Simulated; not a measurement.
Geometry relaxation, with input and output: InH3 (charge +1)

The run: geometry relaxation of InH3, charge +1, multiplicity 2. Method and program: SVWN5/def2-TZVP, UKS, core potentials def2-TZVP.

The geometry was optimised with SVWN5/def2-TZVP.

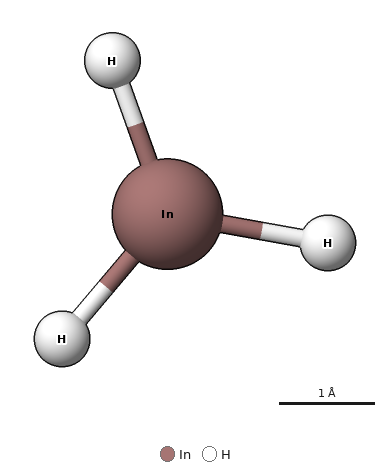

Figure 1. The input geometry (ball-and-stick view, seen on its broad side). Sticks mark near contacts. Bond lengths as drawn: H–In 1.72 Å.

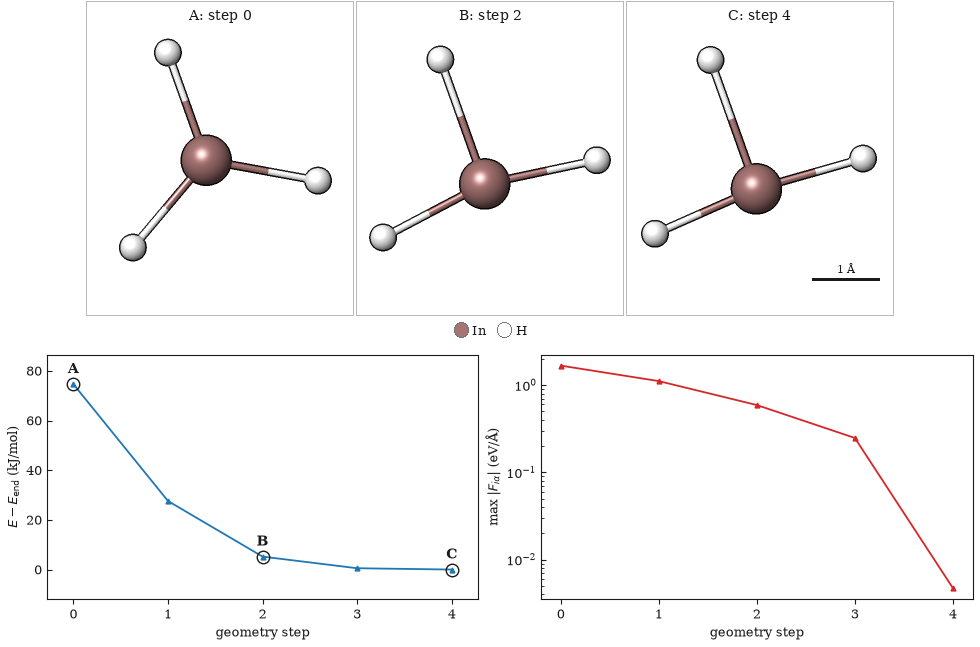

Figure 2. Frames of the relaxation (ball-and-stick view, seen on its broad side) above the curves, on which the letters mark them (the first geometry is step 0 here and step 1 in the log).

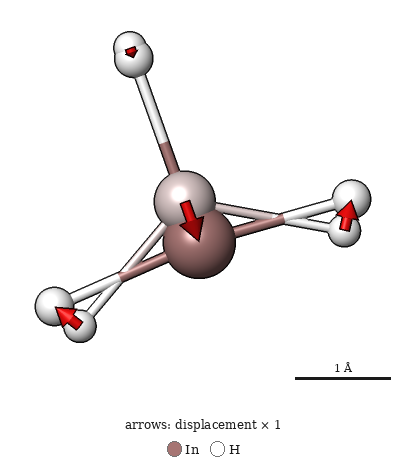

Figure 3. Start (faint) and end (solid) with the displacements as red arrows, at true length (ball-and-stick view, seen on its broad side). The two geometries are laid on each other by the best rigid fit. The largest move after the best rigid fit is that of In1, 0.46 Å. By element the largest moves are In 0.46 Å, H 0.34 Å. Distances before and after: In1–H3 1.719 → 2.058 Å, In1–H2 1.719 → 1.677 Å. Among the angles that change: H2–In1–H4 120.0° → 172.1°, H2–In1–H3 120.0° → 94.0°. Over 4 geometry steps the energy falls by 74.6 kJ/mol. Largest force component: 1.7 eV/Å at the start, 0.0047 eV/Å at the end. (Atoms are counted from 1 in the order of the input.)

These pictures come from the run below.

Input file
```yaml
crystal:
  periodic: [false, false, false]
  atoms:
    - {symbol: In, position_ang: [0.013906, -0.015100, -0.005077]}
    - {symbol: H, position_ang: [0.414437, 1.511919, 0.676382]}
    - {symbol: H, position_ang: [-1.092682, -0.107042, -1.317941]}
    - {symbol: H, position_ang: [0.719939, -1.450177, 0.626336]}
basis:
  gaussian:
    orbitals: def2-TZVP
magnetization:
  spin_polarized: true
  initial_magnetization: 1
hamiltonian:
  xc: {name: SVWN5}
total_charge: 1
relax: {}
```

Launched with:
```bash
dft run molecule.yaml --threads 1 --pin off --max-ram 3480MiB --events-out events.jsonl --progress --plain --runs-dir runs
```

The program's output
```
The last accepted step is kept in runs//last_step.txt (removed where the run ends without a failure and the disk answers)
Functional definition: SVWN5
  name "SVWN5"
  exchange = slater_x
  correlation = vwn5_c
520 factors; their error is unknown
mean field evaluation 1: about -5200.6636 eV, gradient 1.2e1 eV
mean field evaluation 2: about -5198.7745 eV, gradient 1.9e1 eV
mean field evaluation 4: about -5200.7744 eV, gradient 9.7e0 eV
mean field evaluation 8: about -5201.2334 eV, gradient 6.0e0 eV
mean field evaluation 16: about -5201.5682 eV, gradient 2.5e-5 eV
mean field evaluation 32: about -5201.5682 eV, gradient 5.8e-4 eV
mean field -5201.56817368 eV, -191.1541046332 hartree, gradient 3.8e-6 eV, S^2 0.753616; 3 other end points of the search recorded, 0 dependent functions left out
the calculation of the forces begins
reference -5201.56820512 eV, -191.1541057886 hartree; 12, 11 occupied and 56, 57 virtual orbitals, 520 factors
relax step   1: F+E_penalty+E_count = -5201.56817368 eV  Δ(F+E_penalty+E_count) = +0.000e0 eV  max|allowed force component| = 1.672e0 eV/Å  Δτ_max = 0.0000 Å  (186 SCF iters, accepted)
these checks for a lower state are left out or cut short: starts, cluster_reference, orbital_swaps, neighbouring_geometries, increment
520 factors; their error is unknown
mean field -5202.05571173 eV, -191.1720213261 hartree, gradient 2.1e-5 eV, S^2 0.752904; 1 other end points of the search recorded, 0 dependent functions left out
the calculation of the forces begins
reference -5202.05574320 eV, -191.1720224827 hartree; 12, 11 occupied and 56, 57 virtual orbitals, 520 factors
relax step   2: F+E_penalty+E_count = -5202.05571173 eV  Δ(F+E_penalty+E_count) = -4.875e-1 eV  max|allowed force component| = 1.111e0 eV/Å  Δτ_max = 0.1977 Å  (37 SCF iters, accepted)
these checks for a lower state are left out or cut short: starts, cluster_reference, orbital_swaps, neighbouring_geometries, increment
520 factors; their error is unknown
mean field evaluation 64: about -5202.1977 eV, gradient 5.1e0 eV
mean field -5202.28772720 eV, -191.1805477374 hartree, gradient 1.9e-5 eV, S^2 0.751913; 0 other end points of the search recorded, 0 dependent functions left out
the calculation of the forces begins
reference -5202.28775811 eV, -191.1805488734 hartree; 12, 11 occupied and 56, 57 virtual orbitals, 520 factors
relax step   3: F+E_penalty+E_count = -5202.28772720 eV  Δ(F+E_penalty+E_count) = -2.320e-1 eV  max|allowed force component| = 5.906e-1 eV/Å  Δτ_max = 0.1995 Å  (28 SCF iters, accepted)
these checks for a lower state are left out or cut short: starts, cluster_reference, orbital_swaps, neighbouring_geometries, increment
520 factors; their error is unknown
mean field -5202.33626054 eV, -191.1823313048 hartree, gradient 1.6e-5 eV, S^2 0.751570; 0 other end points of the search recorded, 0 dependent functions left out
the calculation of the forces begins
reference -5202.33629110 eV, -191.1823324277 hartree; 12, 11 occupied and 56, 57 virtual orbitals, 520 factors
relax step   4: F+E_penalty+E_count = -5202.33626054 eV  Δ(F+E_penalty+E_count) = -4.853e-2 eV  max|allowed force component| = 2.476e-1 eV/Å  Δτ_max = 0.0731 Å  (27 SCF iters, accepted)
these checks for a lower state are left out or cut short: starts, cluster_reference, orbital_swaps, neighbouring_geometries, increment
520 factors; their error is unknown
mean field -5202.34178670 eV, -191.1825343873 hartree, gradient 1.9e-5 eV, S^2 0.751474; 0 other end points of the search recorded, 0 dependent functions left out
the calculation of the forces begins
reference -5202.34181720 eV, -191.1825355081 hartree; 12, 11 occupied and 56, 57 virtual orbitals, 520 factors
relax step   5: F+E_penalty+E_count = -5202.34178670 eV  Δ(F+E_penalty+E_count) = -5.526e-3 eV  max|allowed force component| = 4.709e-3 eV/Å  Δτ_max = 0.0209 Å  (28 SCF iters, accepted)
520 factors; their error is unknown
mean field evaluation 96: about -5202.3418 eV, gradient 1.1e-3 eV
mean field -5202.34178670 eV, -191.1825343873 hartree, gradient 1.8e-5 eV, S^2 0.751474; 1 other end points of the search recorded, 0 dependent functions left out
the calculation of the forces begins
reference -5202.34181720 eV, -191.1825355081 hartree; 12, 11 occupied and 56, 57 virtual orbitals, 520 factors
Total energy: -5202.34181720 eV, -191.1825355081 hartree
Atom 0 at     0.307743     0.009308     0.343545 Å, force     0.003979     0.000241     0.004709 eV/Å
Atom 1 at     0.210817     1.679280     0.460245 Å, force    -0.000483    -0.002452    -0.000906 eV/Å
Atom 2 at    -1.016991    -0.100728    -1.228137 Å, force    -0.002519    -0.000196    -0.002987 eV/Å
Atom 3 at     0.554030    -1.648260     0.404048 Å, force    -0.000977     0.002408    -0.000816 eV/Å
Dipole moment:    -0.127990    -0.010628    -0.151849 e Å
```

Trajectory as extended XYZ (Å, eV, eV/Å), 5 frames, from step=1 to step=5
```
4
Properties=species:S:1:pos:R:3:forces:R:3 step=1 energy=-5201.56817
In    0.0139   -0.0151   -0.0051    1.4091   0.1170   1.6718
H     0.4144    1.5119    0.6764   -0.4226   0.5912  -0.4149
H    -1.0927   -0.1070   -1.3179   -0.6921  -0.0575  -0.8211
H     0.7199   -1.4502    0.6263   -0.2945  -0.6508  -0.4358
4
Properties=species:S:1:pos:R:3:forces:R:3 step=2 energy=-5202.05571
In    0.1287   -0.0056    0.1311    0.9365   0.0778   1.1111
H     0.3278    1.6707    0.5965   -0.3392  -0.3339  -0.4446
H    -1.0682   -0.1050   -1.2889   -0.1956  -0.0163  -0.2320
H     0.6673   -1.6206    0.5409   -0.4017   0.2724  -0.4344
4
Properties=species:S:1:pos:R:3:forces:R:3 step=3 energy=-5202.28773
In    0.2571    0.0051    0.2834    0.2906   0.0242   0.3447
H     0.2340    1.7280    0.4942   -0.0659  -0.5906  -0.1590
H    -1.0223   -0.1012   -1.2344   -0.0390  -0.0032  -0.0463
H     0.5868   -1.6923    0.4364   -0.1856   0.5697  -0.1394
4
Properties=species:S:1:pos:R:3:forces:R:3 step=4 energy=-5202.33626
In    0.3041    0.0090    0.3393    0.0294   0.0025   0.0348
H     0.2061    1.6994    0.4575    0.0195  -0.2476  -0.0113
H    -1.0082   -0.1000   -1.2177   -0.0174  -0.0014  -0.0206
H     0.5535   -1.6688    0.4006   -0.0315   0.2465  -0.0029
4
Properties=species:S:1:pos:R:3:forces:R:3 step=5 energy=-5202.34179
In    0.3077    0.0093    0.3435    0.0040   0.0002   0.0047
H     0.2108    1.6793    0.4602   -0.0005  -0.0025  -0.0009
H    -1.0170   -0.1007   -1.2281   -0.0025  -0.0002  -0.0030
H     0.5540   -1.6483    0.4040   -0.0010   0.0024  -0.0008
```

Results in brief

```tsv
quantity	value
outcome	converged
total energy	−191.182536 hartree
basis functions	68
largest force	0.006 eV/Å
⟨S²⟩	0.751
SCF solution under orbital rotations	stable
hardware	1 thread of Arm Neoverse V2, 24 GiB of memory available, shared host
wall time	6.3 s
peak memory	0.11 GiB
```
